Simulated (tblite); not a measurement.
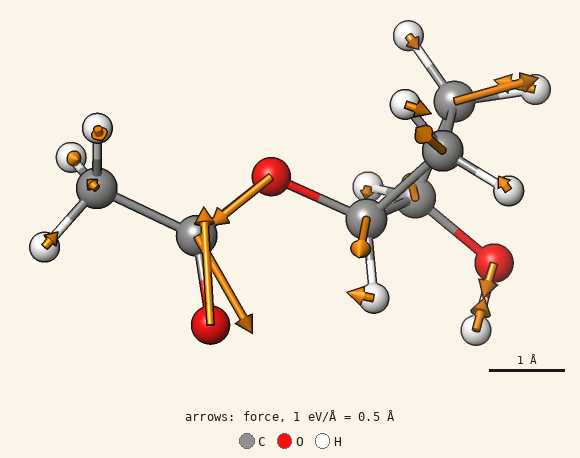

Starting geometry of C6H10O3 with the computed forces as orange arrows. Style: ball-and-stick. Shown at a tilt.

Theory: tblite, GFN2-xTB geometry optimisation, gas phase. 

What follows when this structure is relaxed?

It isn't relaxed: the largest force vector, on an O atom, is 3.33 eV/Å. The final displacements have little in common with the starting forces (cosine between the two patterns 0.14). An H atom moves most after the best rigid fit: 1.61 Å. Largest moves by element: H 1.61 Å, O 1.46 Å, C 0.58 Å. Among the contacts that change: C–C 1.486 → 1.546 Å, C–O 1.386 → 1.334 Å, C–O 1.251 → 1.206 Å, C–H 1.129 → 1.086 Å. Bond angles that change, for instance: C–C–H 118.4° → 110.3°, O–C–C 107.3° → 115.3°, O–C–H 115.4° → 109.3°. Groups turn about C–O by about 70°, C–C by about 50°, C–C by about 45°. Over 150 geometry steps the energy falls by 19.4 kcal/mol.
